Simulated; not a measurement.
# Nb2IN: what a guessed cell relaxes into

Where does this trial cell of Nb2IN go when cell and atoms are let free, and does the end survive a random kick?

Computed with an electronic-structure code (DFT PBE, scalar-relativistic, plane waves, PAW, unless a step's input says otherwise).

1 further run of the same task is left out (set aside as unsound or not needed).

### Step 1. The structure to begin with

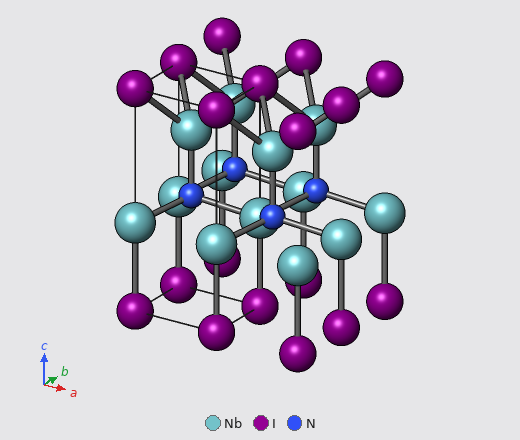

The starting structure, seen slightly off an axis (niobium teal, iodine purple, nitrogen blue). 2×2×1 cells are drawn. Atoms on the faces are drawn again on the opposite ones.

Coordinates:

```xyz
4
Lattice="3.9453 0.0000 0.0000 -1.9726 3.4167 0.0000 0.0000 0.0000 7.0969" Properties=species:S:1:pos:R:3 pbc="T T T"
Nb    0.0000    0.0000    2.8130
Nb    0.0000    2.2778    5.4462
I     0.0000    0.0000    0.0000
N     0.0000    2.2778    3.3607
```

Recipe of the guess: close-packed anion layers stacked AB|A, with sites between them filled layer by layer (P3m1, No. 156). The dimensions are guesses.

### Step 2. Probe: one point on a coarse mesh

input.yaml reads:

```yaml
crystal:
  lattice:
    - [3.94525715, 0.0, 0.0]
    - [-1.97262858, 3.41669292, 0.0]
    - [0.0, 0.0, 7.09686415]
  atoms:
    - { symbol: Nb, position: [0.0, 0.0, 0.39637225] }
    - { symbol: Nb, position: [0.33333333, 0.66666667, 0.76741254] }
    - { symbol: I, position: [0.0, 0.0, 0.0] }
    - { symbol: "N", position: [0.33333333, 0.66666667, 0.47355036] }
basis:
  ecutwfc: 420
kpoints:
  mp_grid: { grid: [6, 6, 4] }
hamiltonian:
  xc: pbe
scf:
  occupations: { method: gaussian, width: 0.1 }
  lower_state_search: "off"
output:
  forces: true
  stress: true
  eigenvalues: true
```

Started as:

```
dft run input.yaml --threads 1 --pin off --max-ram 2560MiB --backend cpu --events-out ev --progress --plain --runs-dir out
```

Output (excerpt; [...] marks lines left out):

```text
Warning: RAYON_NUM_THREADS=1 ignored (pool sized by the plan → 1); use --threads N
[...]
Pseudopotentials: kind: paw
Pseudopotential: Nb, paw, valence charge 13, recommended cutoff 420 eV (normal), Nb.paw
Pseudopotential: I, paw, valence charge 17, recommended cutoff 420 eV (normal), I.paw
Pseudopotential: N, paw, valence charge 5, recommended cutoff 420 eV (normal), N.paw
Functional definition: PBE
[...]
Crystal: 4 atoms, lattice volume = 95.664 Å³
Basis set: ecut = 420 eV, 1907 PW (Γ), exchange–correlation on 54×54×96 points (8 copies of the dense FFT grid, shifted against one another)
Bands: 29, of which v1, the nominal top of the filled ones, is band 24 counted from 1 (23 counted from 0)
Symmetry: 6 space group operations
[...]
SCF converged after 8 iterations
Free energy (F): -17000.205340 eV
[...]
E sigma→0 (E₀):  -17000.198239 eV
Entropy (-TS):   -0.014202 eV (-3.551 meV/atom)
Fermi energy:    10.819541 eV
[...]
--- Forces (eV/Å), atoms counted from 1 ---
  atom   1  Nb     0.00000000    -0.00000000     4.19997601
  atom   2  Nb    -0.00000000     0.00000000    -3.61189341
  atom   3  I      0.00000000    -0.00000000     0.41229363
  atom   4  N      0.00000000     0.00000000    -1.00029778
[...]
--- Stress (GPa, compression-positive) ---
      -19.299134       0.000000      -0.000000
       -0.000000     -19.299134       0.000000
       -0.000000       0.000000     -10.766939
  P = ⅓ Tr σ = -16.4551 GPa (-164.551 kbar)
--- Band table (eV; the first three rows and the last of 24) ---
[...]
```

It took 13 s on 1 thread of Intel Xeon at 2.50GHz (Skylake/Cascade Lake), shared host; peak memory 0.37 GiB.

From the probe: pressure -16.5 GPa, largest force 4.20 eV/Å, gap on this mesh none (metal). A cheap, loose relaxation comes first.

### Step 3. A loose first relaxation

input.yaml: that of step 2 with these lines changed.

```diff
@@ -23 +23,9 @@
   eigenvalues: true
+  populations: true
+magnetization:
+  spin_polarized: true
+relax:
+  adjacent_minimum: "off"
+  f_tol: 0.04
+  max_steps: 70
+  cell: { stress_tol: 0.4 }
```

Started as:

```
dft run input.yaml --threads 1 --pin off --max-ram 2560MiB --backend cpu --events-out ev --progress --plain --runs-dir out
```

Output:

```text
Warning: RAYON_NUM_THREADS=1 ignored (pool sized by the plan → 1); use --threads N
band count auto-derived: 31 (N_el = 48.0; filled up to band 24; 29 by the electrons, moments and atoms)
Engine: dft, x86_64-unknown-linux-gnu
[... 5 set-up lines as earlier in the session ...]
  parameter kappa = 0.804
  parameter beta = 0.06672455060314922
  exchange = pbe_x(kappa = kappa, mu = beta*pi^2/3)
  correlation = pbe_c(beta = beta)
Crystal: 4 atoms, lattice volume = 95.664 Å³
Basis set: ecut = 420 eV, 1907 PW (Γ), exchange–correlation on 54×54×96 points (8 copies of the dense FFT grid, shifted against one another)
Bands: 31, of which v1, the nominal top of the filled ones, is band 24 counted from 1 (23 counted from 0)
[... 1 set-up line as earlier in the session ...]
Space group: P3m1 (ITA 156), of the structure as read, at distance tolerance 4.6e-5 Å
k-points: 24 of 144 (time reversal used)
Non-local potential: Nb, projectors of the file, l = 0: 3, l = 1: 2, l = 2: 2, l = 3: 1
Non-local potential: I, projectors of the file, l = 0: 2, l = 1: 2, l = 2: 2, l = 3: 2
Non-local potential: N, projectors of the file, l = 0: 2, l = 1: 2, l = 2: 1
PAW form: soft (Blöchl's): semilocal exchange-correlation on the pseudo side does not see the compensation charge
PAW one-centre angular grid: Nb, 590 points (default); XC on 64 Gauss nodes
PAW one-centre angular grid: I, 590 points (default); XC on 64 Gauss nodes
PAW one-centre angular grid: N, 110 points (default); XC on 64 Gauss nodes
Initial density: superposition of atomic densities (chi_scale 0.1, normalization cell, long waves kept (reshape's long-wave potential 0.13 eV rms))
Initial wavefunctions: pseudopotential atomic-orbital guess
Functional: x = pbe(κ = 0.804, μ = 0.2195149727645171), c = pbe(β = 0.06672455060314922)
SCF iter   1: F=—  HF=-17004.299284 eV  |F-HF|=—  |Δ(HF+E_count)|=         —  Δρ=3.60e-2 (↑3.60e-2 ↓3.60e-2)  dr2=2.14e1  dr2_m=0.00e0  M=0.000 μB ∫|m|=0.000 μB  β_m=0.30  ethr=3.10e-3  ⟨swp⟩=6.0  Hψ=3428  notcnv=0
preconditioner: auto → Kerker (q_TF=auto, 2.432 Å⁻¹)  [metal: Δε(μ)=0.057 eV  Ē_g=6.819 eV  σ=0.100 eV  W_gap=0.29  n_scr=22 (ndim 8)  ℏωp=17.8 eV  f_vac=0.000  D(μ)=3.27/eV (n_scr^D=22)]
spin=Collinear: Kerker preconditioning applied to the charge; magnetization (m = ρ↑ − ρ↓) channel mixes plain (no charge-response kernel on spin).
SCF iter   2: F=—  HF=-17002.413148 eV  |F-HF|=—  |Δ(HF+E_count)|=    1.89e0  Δρ=2.25e-2 (↑2.25e-2 ↓2.25e-2)  dr2=1.10e1  dr2_m=0.00e0  M=0.000 μB ∫|m|=0.000 μB  β_m=0.47  ethr=3.10e-3  ⟨swp⟩=2.4  Hψ=1275  notcnv=0  defer=34
SCF iter   3: F=—  HF=-17001.071914 eV  |F-HF|=—  |Δ(HF+E_count)|=    1.34e0  Δρ=1.85e-2 (↑1.85e-2 ↓1.85e-2)  dr2=6.28e0  dr2_m=0.00e0  M=0.000 μB ∫|m|=0.000 μB  β_m=0.45  ethr=3.10e-3  ⟨swp⟩=3.2  Hψ=1472  notcnv=0  defer=39
SCF iter   4: F=—  HF=-16996.287541 eV  |F-HF|=—  |Δ(HF+E_count)|=    4.78e0  Δρ=5.90e-2 (↑5.90e-2 ↓4.85e-2)  dr2=1.22e0  dr2_m=2.47e0  M=5.820 μB ∫|m|=5.820 μB  ethr=3.10e-3  ⟨swp⟩=3.0  Hψ=1158  notcnv=0  defer=33
Mixer restart at iter 4: flushing history
SCF iter   5: F=—  HF=-16999.596148 eV  |F-HF|=—  |Δ(HF+E_count)|=         —  Δρ=2.23e-2 (↑2.12e-2 ↓2.23e-2)  dr2=1.09e0  dr2_m=3.63e-1  M=3.406 μB ∫|m|=3.616 μB  β_m=0.45  ethr=2.55e-3  ⟨swp⟩=4.3  Hψ=3489  notcnv=0  defer=92
SCF iter   6: F=—  HF=-16999.795947 eV  |F-HF|=—  |Δ(HF+E_count)|=   2.00e-1  Δρ=1.86e-2 (↑1.76e-2 ↓1.86e-2)  dr2=5.86e-1  dr2_m=2.69e-1  M=2.709 μB ∫|m|=2.961 μB  β_m=0.72  ethr=2.28e-3  ⟨swp⟩=2.5  Hψ=2000  notcnv=0  defer=68
SCF iter   7: F=—  HF=-17000.070059 eV  |F-HF|=—  |Δ(HF+E_count)|=   2.74e-1  Δρ=1.28e-2 (↑1.28e-2 ↓1.09e-2)  dr2=3.51e-1  dr2_m=1.08e-1  M=2.050 μB ∫|m|=2.306 μB  β_m=0.61  ethr=1.22e-3  ⟨swp⟩=2.0  Hψ=1817  notcnv=0  defer=71
SCF iter   8: F=—  HF=-17000.217412 eV  |F-HF|=—  |Δ(HF+E_count)|=   1.47e-1  Δρ=6.51e-3 (↑3.42e-3 ↓6.51e-3)  dr2=2.20e-1  dr2_m=1.19e-2  M=1.357 μB ∫|m|=1.586 μB  β_m=0.75  ethr=7.31e-4  ⟨swp⟩=2.3  Hψ=2220  notcnv=0  defer=77
SCF iter   9: F=—  HF=-17000.224274 eV  |F-HF|=—  |Δ(HF+E_count)|=   6.86e-3  Δρ=3.10e-3 (↑3.10e-3 ↓1.74e-3)  dr2=3.71e-2  dr2_m=3.19e-3  M=1.152 μB ∫|m|=1.620 μB  β_m=0.87  ethr=4.58e-4  ⟨swp⟩=2.1  Hψ=1962  notcnv=0  defer=70
SCF iter  10: F=—  HF=-17000.228479 eV  |F-HF|=—  |Δ(HF+E_count)|=   4.20e-3  Δρ=1.94e-3 (↑1.50e-3 ↓1.94e-3)  dr2=1.27e-2  dr2_m=6.17e-4  M=1.087 μB ∫|m|=1.644 μB  β_m=0.81  ethr=7.73e-5  ⟨swp⟩=1.9  Hψ=1861  notcnv=0  defer=70
SCF iter  11: F=—  HF=-17000.227978 eV  |F-HF|=—  |Δ(HF+E_count)|=   5.01e-4  Δρ=5.52e-4 (↑5.52e-4 ↓4.58e-4)  dr2=9.97e-4  dr2_m=9.85e-5  M=1.064 μB ∫|m|=1.657 μB  β_m=0.88  ethr=2.64e-5  ⟨swp⟩=2.0  Hψ=1946  notcnv=0  defer=70
SCF iter  12: F=—  HF=-17000.228320 eV  |F-HF|=—  |Δ(HF+E_count)|=   3.42e-4  Δρ=2.96e-4 (↑2.96e-4 ↓1.84e-4)  dr2=7.56e-4  dr2_m=1.83e-5  M=1.069 μB ∫|m|=1.668 μB  β_m=0.94  ethr=2.08e-6  ⟨swp⟩=2.0  Hψ=2061  notcnv=0  defer=68
SCF iter  13: F=—  HF=-17000.228332 eV  |F-HF|=—  |Δ(HF+E_count)|=   1.21e-5  Δρ=8.11e-5 (↑8.11e-5 ↓5.81e-5)  dr2=2.83e-5  dr2_m=2.61e-6  M=1.068 μB ∫|m|=1.671 μB  β_m=0.97  ethr=1.58e-6  ⟨swp⟩=1.5  Hψ=1465  notcnv=0  defer=68
SCF iter  14: F=—  HF=-17000.228142 eV  |F-HF|=—  |Δ(HF+E_count)|=   1.90e-4  Δρ=2.89e-5 (↑2.89e-5 ↓2.39e-5)  dr2=1.36e-6  dr2_m=4.80e-7  M=1.071 μB ∫|m|=1.671 μB  β_m=0.99  ethr=5.89e-8  ⟨swp⟩=2.0  Hψ=2206  notcnv=0  defer=68
SCF iter  15: F=—  HF=-17000.228144 eV  |F-HF|=—  |Δ(HF+E_count)|=   1.43e-6  Δρ=1.24e-5 (↑1.04e-5 ↓1.24e-5)  dr2=5.68e-7  dr2_m=8.61e-8  M=1.073 μB ∫|m|=1.672 μB  β_m=0.99  ethr=2.83e-9  ⟨swp⟩=2.1  Hψ=2122  notcnv=0  defer=68
SCF iter  16: F=—  HF=-17000.228144 eV  |F-HF|=—  |Δ(HF+E_count)|=   2.77e-7  Δρ=7.75e-6 (↑5.13e-6 ↓7.75e-6)  dr2=3.98e-7  dr2_m=2.23e-8  M=1.074 μB ∫|m|=1.672 μB  β_m=1.00  ethr=1.18e-9  ⟨swp⟩=2.0  Hψ=1878  notcnv=0  defer=68
iter 17 did not close the SCF: its close was put off for a magnetic moment that had not settled (scf_convergence_deferred on its scf_iter line)
SCF iter  17: F=-17000.228144 eV  HF=-17000.228144 eV  |F-HF|=2.76e-8  |Δ(HF+E_count)|=   1.25e-7  Δρ=6.29e-6 (↑6.29e-6 ↓3.18e-6)  dr2=6.08e-8  dr2_m=1.57e-8  M=1.075 μB ∫|m|=1.673 μB  β_m=1.00  ethr=2.08e-10  ⟨swp⟩=10.5  Hψ=7858  notcnv=0
iter 18 did not close the SCF: its close was put off for a magnetic moment that had not settled (scf_convergence_deferred on its scf_iter line)
SCF iter  18: F=-17000.228144 eV  HF=-17000.228144 eV  |F-HF|=1.55e-9  |Δ(HF+E_count)|=   4.19e-8  Δρ=2.72e-6 (↑2.16e-6 ↓2.72e-6)  dr2=1.15e-8  dr2_m=4.04e-9  M=1.075 μB ∫|m|=1.674 μB  β_m=1.00  ethr=1.27e-10  ⟨swp⟩=2.5  Hψ=5046  notcnv=0
iter 19 did not close the SCF: its close was put off for a magnetic moment that had not settled (scf_convergence_deferred on its scf_iter line)
SCF iter  19: F=-17000.228144 eV  HF=-17000.228144 eV  |F-HF|=1.06e-8  |Δ(HF+E_count)|=   2.36e-8  Δρ=2.34e-6 (↑2.34e-6 ↓1.56e-6)  dr2=1.35e-8  dr2_m=1.11e-9  M=1.076 μB ∫|m|=1.674 μB  β_m=0.86  ethr=2.41e-11  ⟨swp⟩=2.0  Hψ=5085  notcnv=0
SCF iter  20: F=-17000.228144 eV  HF=-17000.228144 eV  |F-HF|=3.78e-10  |Δ(HF+E_count)|=   2.81e-9  Δρ=6.85e-7 (↑6.36e-7 ↓6.85e-7)  dr2=1.05e-9  dr2_m=1.89e-10  M=1.076 μB ∫|m|=1.674 μB  ethr=2.41e-11  ⟨swp⟩=1.8  Hψ=4129  notcnv=0
SCF 1 converged in 20 iterations: F = -17000.228144 eV  dr2 = 1.05e-9
relax step   1: F+E_penalty+E_count = -17000.22814433 eV  Δ(F+E_penalty+E_count) = +0.000e0 eV  max|allowed force component| = 4.017e0 eV/Å  Δτ_max = 0.0000 Å  P = -15.352 GPa  Ω = 95.664 Å³  (20 SCF iters, dr2 threshold 1.00e-7 eV, accepted)
[... from here on, the SCF cycles and remarks between the steps are left out ...]
relax step   2: F+E_penalty+E_count = -17002.06781240 eV  Δ(F+E_penalty+E_count) = -1.840e0 eV  max|allowed force component| = 3.006e0 eV/Å  Δτ_max = 0.1943 Å  P = -13.272 GPa  Ω = 89.575 Å³  energy of the carried Pulay correction = +4.186e-3 eV  (15 SCF iters, dr2 threshold 4.00e-7 eV, accepted)
relax step   3: F+E_penalty+E_count = -17003.25541540 eV  Δ(F+E_penalty+E_count) = -1.188e0 eV  max|allowed force component| = 1.353e0 eV/Å  Δτ_max = 0.1950 Å  P = -3.918 GPa  Ω = 81.591 Å³  energy of the carried Pulay correction = +1.011e-2 eV  (9 SCF iters, dr2 threshold 4.00e-7 eV, accepted)
relax step   4: F+E_penalty+E_count = -17003.46205939 eV  Δ(F+E_penalty+E_count) = -2.066e-1 eV  max|allowed force component| = 7.562e-1 eV/Å  Δτ_max = 0.0823 Å  P = +4.527 GPa  Ω = 75.337 Å³  energy of the carried Pulay correction = +1.514e-2 eV  (9 SCF iters, dr2 threshold 4.00e-7 eV, accepted)
relax step   5: F+E_penalty+E_count = -17003.52590386 eV  Δ(F+E_penalty+E_count) = -6.384e-2 eV  max|allowed force component| = 1.550e-1 eV/Å  Δτ_max = 0.0611 Å  P = +0.039 GPa  Ω = 77.874 Å³  energy of the carried Pulay correction = +1.306e-2 eV  (8 SCF iters, dr2 threshold 4.00e-7 eV, accepted)
relax step   6: F+E_penalty+E_count = -17003.52859485 eV  Δ(F+E_penalty+E_count) = -2.691e-3 eV  max|allowed force component| = 5.742e-2 eV/Å  Δτ_max = 0.0127 Å  P = -0.138 GPa  Ω = 77.796 Å³  energy of the carried Pulay correction = +1.312e-2 eV  (6 SCF iters, dr2 threshold 4.00e-7 eV, accepted)
relax step   7: F+E_penalty+E_count = -17003.52886740 eV  Δ(F+E_penalty+E_count) = -2.725e-4 eV  max|allowed force component| = 1.689e-2 eV/Å  Δτ_max = 0.0033 Å  P = +0.047 GPa  Ω = 77.707 Å³  energy of the carried Pulay correction = +1.319e-2 eV  (6 SCF iters, dr2 threshold 2.06e-7 eV, accepted)
relax step   8: F+E_penalty+E_count = -17003.52350943 eV  Δ(F+E_penalty+E_count) = +5.358e-3 eV  max|allowed force component| = 1.659e-2 eV/Å  Δτ_max = 0.0000 Å  P = -0.053 GPa  Ω = 77.707 Å³  stress off target by 7.25e-2 GPa  SCF on the basis re-selected at this cell (its energy is not comparable with the rows above)  (6 SCF iters)
basis re-selected at this cell: Δ(F+E_penalty+E_count) = +5.358e-3 eV, ΔP = -0.099 GPa vs the last step (what re-selecting the basis moved, of the pressure what is left beyond the Pulay correction that the steps carried, after the strain that the cell walked since its last selection, with what the two solves' SCF thresholds leave and, on support functions, any second-order correction that the steps lacked; it is no measure of the basis error at this ecutwfc). The dense FFT grid was sized anew with the basis: this SCF ran on 24×24×48 points, the steps before it on 27×27×48, so part of this shift can come from that change (see relax.cell in the input reference). This SCF's stress stands 7.25e-2 GPa from its target on what of the cell is left free (relax.cell.stress_tol is 4.00e-1 GPa) and its largest allowed force component is 1.66e-2 eV/Å (relax.f_tol is 4.00e-2 eV/Å): within both
SCF converged after 6 iterations
Magnetization: -0.0000 μB (24.0000 up, 24.0000 down)
Absolute magnetization: 0.0000 μB (∫|ρ↑−ρ↓|, with the PAW one-centre terms)
Spin contamination: 0.0000 ħ² per cell (⟨S²⟩ above its minimum at these occupations)
Per-site moments (μB) at R_I (Å): [(-1.6333979439190126e-8, 0.8476480459065204), (1.676771618206469e-8, 0.8783928905526123), (2.4122615348460187e-9, 1.179783924366937), (1.0008283692166183e-9, 0.8476480459065204)]
Free energy (F): -17003.523509 eV
Harris-Foulkes:  -17003.523509 eV  (|F-HF|=1.82e-11)
Internal energy: -17003.523509 eV  (E = F + TS)
E sigma→0 (E₀):  -17003.523509 eV
Entropy (-TS):   -0.000000 eV (-0.000 meV/atom)
Fermi energy:    13.861921 eV
--- Per-component energies (eV) ---
  E_band       = -524.891427
  E_kinetic    = 1108.355854
  E_local      = -3644.001630  (includes V_loc(G=0)·N_el)
  E_nonlocal   = 194.931613
  E_hartree    = 1548.594944
  E_xc         = -538.903461
  E_vxc        = -630.595098  (∫ρ·V_xc dr)
  E_paw        = -11090.467407  (= ΣΔE_a)
  E_vpaw       = -650.771476  (= ΣTr[D̂ρ^β])
  E_aug_tail   = 0.000109  (compensation charges beyond the density's cutoff)
  E_ewald      = -4582.033530
  E_smearing   = -0.000000  (= −TS)
  E_closure    = 0.000000  (closes the sum)
  Σ components = -17003.523509   (vs F -17003.523509, Δ=0.00e0)
--- Forces (eV/Å), atoms counted from 1 ---
  atom   1  Nb     0.00000000    -0.00000000    -0.00701810
  atom   2  Nb    -0.00000000     0.00000000     0.01660500
  atom   3  I     -0.00000000     0.00000000    -0.00643269
  atom   4  N     -0.00000000     0.00000000    -0.00310807
  max |Σ_I F_I| component: 4.61e-5 eV/Å
--- Stress (GPa, compression-positive) ---
       -0.072461       0.000000      -0.000000
        0.000000      -0.072461       0.000000
       -0.000000       0.000000      -0.013220
  P = ⅓ Tr σ = -0.0527 GPa (-0.527 kbar)
--- Band table (eV; the first three rows and the last of 48) ---
  k-point 0 ↑: bands = ["-41.4319", "-41.2709", "-32.8773", "-32.8647", "-32.8647", "-32.8293", "-32.8293", "-17.8292", "-17.5675", "-17.5675", "-17.2469", "-17.2469", "-17.1108", "-1.9222", "-1.2699", "7.2912", "7.9055", "7.9055", "9.8131", "11.3762", "11.5725", "11.5725", "12.9265", "12.9265", "15.3670", "15.3988", "15.3988", "16.1866", "16.1866", "16.6032", "18.8459"]
[... 3 lines left out ...]
--- Relaxed structure (7 steps of the walk, 7 accepted, 1 SCFs on fresh bases) ---
  F+E_penalty+E_count = -17003.52350943 eV   max|allowed force component| = 1.659e-2 eV/Å   (the final SCF, on the basis selected at the relaxed cell)
  cell:  # Å, volume = 77.7074 Å³
    - [3.5520820581060573, 2.5990644141130236e-9, -4.935568670913466e-17]
    - [-1.7760410313038846, 3.0761932973472264, 3.701676502924471e-17]
    - [-8.878270545487904e-17, 2.562935937108931e-17, 7.111574779505173]
  atoms:
    - { symbol: Nb, position: [-7.576604690352009e-18, 1.413287208214121e-17, 0.453233431411369] }
    - { symbol: Nb, position: [0.33333333333333326, 0.6666666666666665, 0.7344024267344789] }
    - { symbol: I, position: [-1.5673130458037415e-17, 1.73714823883945e-17, 0.014729462885135283] }
    - { symbol: N, position: [0.33333333333333326, 0.6666666666666665, 0.434969828969017] }
--- Löwdin populations: 4 sites ---
  site symbol       q [e]    m [muB]
     0     Nb     12.4745    -0.0000
     1     Nb     12.8562     0.0000
     2      I     16.8569     0.0000
     3      N      5.5946     0.0000
  spilling = 0.004537 (of n_electrons = 48.000000)
```

It took 3.8 min on 1 thread of Intel Xeon at 2.50GHz (Skylake/Cascade Lake), shared host; peak memory 0.44 GiB.

The steps of the relaxation:

```csv
step,E - E(step 1) (eV/cell),largest force component (eV/Å),pressure (GPa),volume (Å³)
1,0.0000,4.0169,-15.35,95.66
2,-1.8397,3.0057,-13.27,89.57
3,-3.0273,1.3527,-3.92,81.59
4,-3.2339,0.7562,4.53,75.34
5,-3.2978,0.1550,0.04,77.87
6,-3.3005,0.0574,-0.14,77.80
7,-3.3007,0.0169,0.05,77.71
8,-3.2954,0.0166,-0.05,77.71
```

Step 1 is the start. Step 8 repeats the geometry before it on a plane-wave basis chosen anew for that cell, so its energy need not be comparable with the rows above.

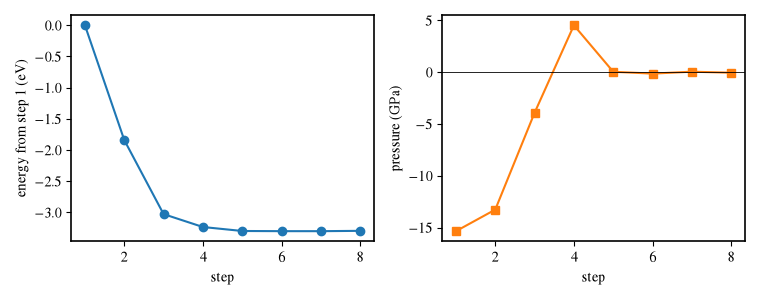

Energy and pressure along the relaxation.

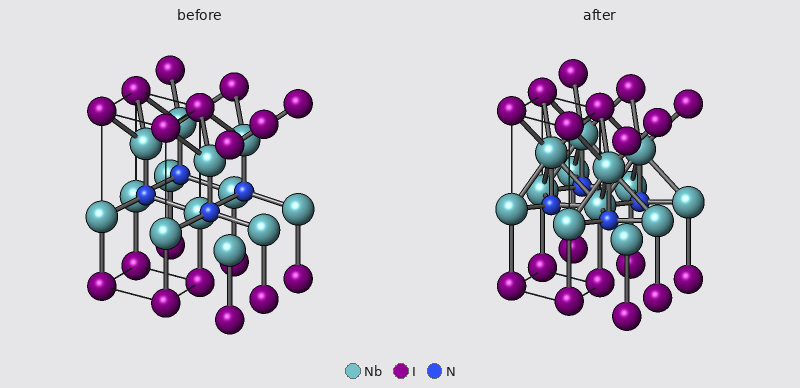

The structure before (left) and after (right) the relaxation, drawn at the same scale.

|  | before | after | change |
| --- | --- | --- | --- |
| a (Å) | 3.945 | 3.552 | -10.0 % |
| b (Å) | 3.945 | 3.552 | -10.0 % |
| c (Å) | 7.097 | 7.112 | +0.2 % |
| volume (Å³/atom) | 23.92 | 19.43 | -18.8 % |
| shortest distance (Å) | 2.085 | 2.055 | -1.5 % |
| space group (0.01 Å) | P3m1 | P3m1 | same |

The run keeps the 6 symmetry operations of the start, so it could not have lowered the symmetry.

Per atom:

| atom | Löwdin electrons |
| --- | --- |
| Nb1 | 12.47 |
| Nb2 | 12.86 |
| I3 | 16.86 |
| N4 | 5.59 |

The Löwdin counts miss 0.22 of the 48 electrons, which the atomic orbitals do not span, so they are no charges.

(Part 1 of 4 ends here.)
